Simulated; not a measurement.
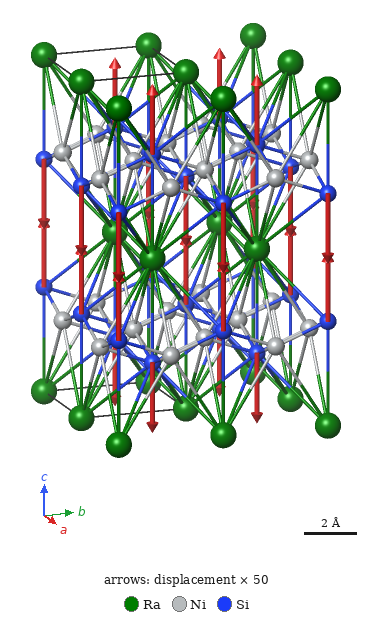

This is a relaxation of a crystal of RaSi$_{2}$Ni$_{2}$ (built on the ThCr2Si2 type) (coarse preliminary run). The starting structure is drawn; red arrows show the displacements (the part carried along by the change of the cell is left out), 50 times their true length.

The picture is a ball-and-stick view of the conventional cell (2 times the calculation's cell), repeated 2 × 2 × 1 with one cell outlined, seen slightly off an axis. Lengths and directions refer to the drawn axes.

Case: volume 25.708 Å^3/atom.

The calculation used DFT PBE, scalar-relativistic, plane waves, PAW. (plane-wave cutoff 600 eV; k-point mesh 6 × 6 × 6; occupations gaussian; smearing width 0.05 eV; collinear spin; cell relaxed at fixed volume; force threshold 0.04 eV/Å; at most 40 steps)

Question: Describe the change and its energy.

Answer: Over 2 accepted moves (3 points after the start) the energy falls by 4.5 meV per atom. Largest force component: 0.32 eV/Å at the start, 0.0011 eV/Å at the end. Pressure: −6.71 GPa at the start and −7.78 GPa at the end. At 1 point the geometry stayed and the basis and grid were re-selected for the new cell (energy shift of less than 0.05 meV per atom at most each time). The largest moves relative to the cell, 0.057 Å, are those of Si atoms. Ra and Ni stay in place. The drawn cell changes at constant volume: a = b 4.346 → 4.364 Å (+0.4 %), c 13.611 → 13.499 Å (−0.8 %). Among the contacts that change: Ra–Si 4.016 → 3.976 Å, Ni–Si 2.322 → 2.348 Å, Ra–Si 4.220 → 4.242 Å, Ni–Ra 4.037 → 4.019 Å. The space group stays I4/mmm (No. 139). The program noted that the starting moments weren't kept. The run took 24 s on 8 threads of Arm Neoverse V2 (shared host), peak memory 1.2 GiB.
